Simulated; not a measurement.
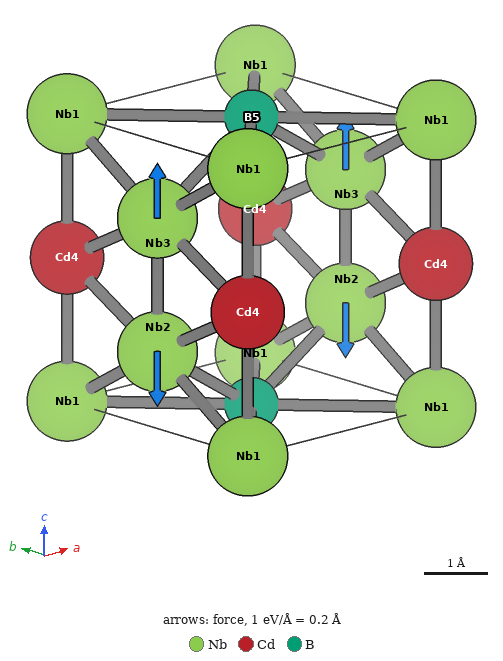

Starting geometry of a crystal of Nb3CdB (a generated structure, set up in Pmmm) (coarse preliminary run) with the computed forces as blue arrows. A ball-and-stick model of the cell of the calculation, seen from a free direction.

The calculation used DFT PBE, scalar-relativistic, plane waves, PAW. (plane-wave cutoff 420 eV; k-point mesh 4 × 4 × 4; occupations gaussian; smearing width 0.1 eV; no spin polarisation; cell and atoms relaxed; force threshold 0.04 eV/Å; at most 70 steps)

Is this structure relaxed? If not, where do the atoms go?

Answer. It isn't relaxed: the largest force vector, on Nb atoms, is 4.63 eV/Å. The atoms end up moving mostly along the starting forces (cosine between the two patterns 1.00). The largest moves relative to the cell, 0.11 Å, are those of Nb2 and Nb3. Nb2 goes along −c. B and Cd stay in place. The drawn cell changes as follows: a 4.065 → 3.037 Å (−25.3 %), b 4.232 → 4.667 Å (+10.3 %), c 4.755 → 6.386 Å (+34.3 %); the volume changes by +10.7 %. Some distances before and after: Nb1–Nb1 4.065 → 3.037 Å, Nb2–Nb3 2.209 → 3.188 Å, Nb1–Cd4 2.378 → 3.193 Å, Nb2–Nb3 (another image) 2.546 → 3.198 Å. Near contacts open: Nb1–Cd4 (2.38 → 3.19 Å). Bond angles that change, for instance: Nb2–Cd4–Nb3 55.1° → 68.7°, Nb2–Cd4–Nb2 124.9° → 111.3°. The space group stays Pmmm (No. 47). After 12 accepted moves (14 points after the start) the energy has fallen by 2160 meV per atom. The largest force component goes from 4.6 to 0.004 eV/Å. Pressure: 63.57 GPa at the start and 0.02 GPa at the end. At 2 points the geometry stayed and the basis and grid were re-selected for the new cell (energy shift of 41.1 meV per atom at most each time).

Limits of the set-up: the k-point mesh may be coarse for a cell with partly filled bands.

Time and hardware: the PBE cell relaxation behind this (5 atoms in its input) took 78 s of wall time on one thread of Arm Neoverse V1, with a peak memory of 0.4 GiB. The command was `dft run input.yaml --threads 1 --pin off --max-ram 2560MiB --backend cpu --events-out ev --progress --plain --runs-dir out`. The host was shared with other jobs. The program was a development build.
